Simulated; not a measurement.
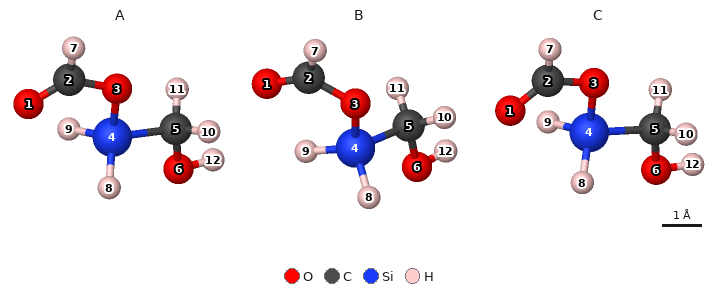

3 geometries from a converged minimum-energy path of C2H6O3Si, shuffled. Style: ball-and-stick. Shown from a free direction.

All numbers below come from RKS B3LYP/STO-3G. Set-up: 7 movable images; climbing image; force threshold 0.05 eV/Å; iteration limit 60; starting path by image-dependent pair potential.

Q: Which frame is the top of the path?

A: B. In order along the path, whose images run from 0 to 8: B (image 4, +0.124 eV), A (image 7, +0.041 eV), C (image 8, +0.019 eV). The motion is a rotation about the O3–Si4 bond by about 120°. No bond forms or breaks between the ends. Bond angles that change up to the highest image, for instance: C2–O3–Si4 110.1° → 116.6°, O3–Si4–C5 111.9° → 105.4°.

Limits of the set-up: STO-3G is a minimal basis, so the numbers are rough.

The run took 2 min on 1 thread of Intel(R) Xeon(R) Platinum 8488C (Sapphire Rapids) (shared host), peak memory 0.13 GiB.
